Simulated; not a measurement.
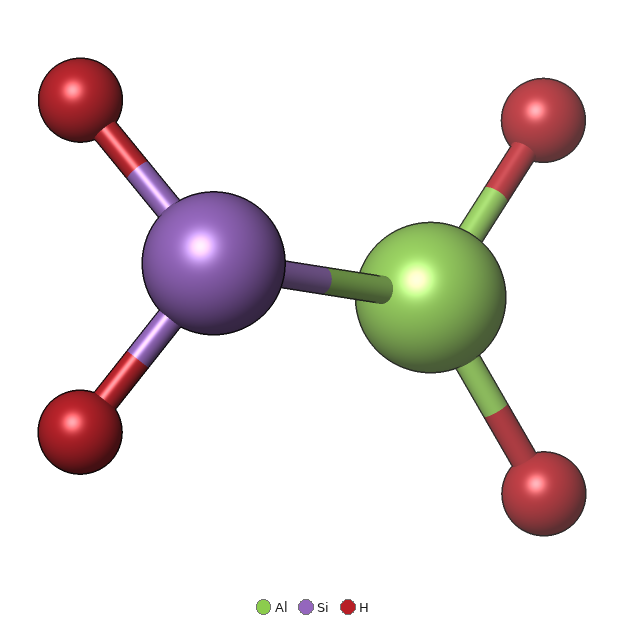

Ball-and-stick drawing of a structure.

State: charge −1, singlet. Computed geometry: PBE0-D4/def2-TZVPD optimisation. No frequency run is at hand to confirm it as a minimum.

Give the formula.

AlH₄Si⁻, 6 atoms: 1 aluminium, 4 hydrogen and 1 silicon.

Count the bonded pairs by element.

2 Al–H, 2 Si–H, 1 Al–Si.

Which point group does it belong to?

Cs.

Time and hardware: the PBE0-D4/def2-TZVPD relaxation behind this (6 atoms in its input) took 28 s of wall time on 2 threads of Arm Neoverse V1. The host was shared, so the time is rough. The program was a development build.
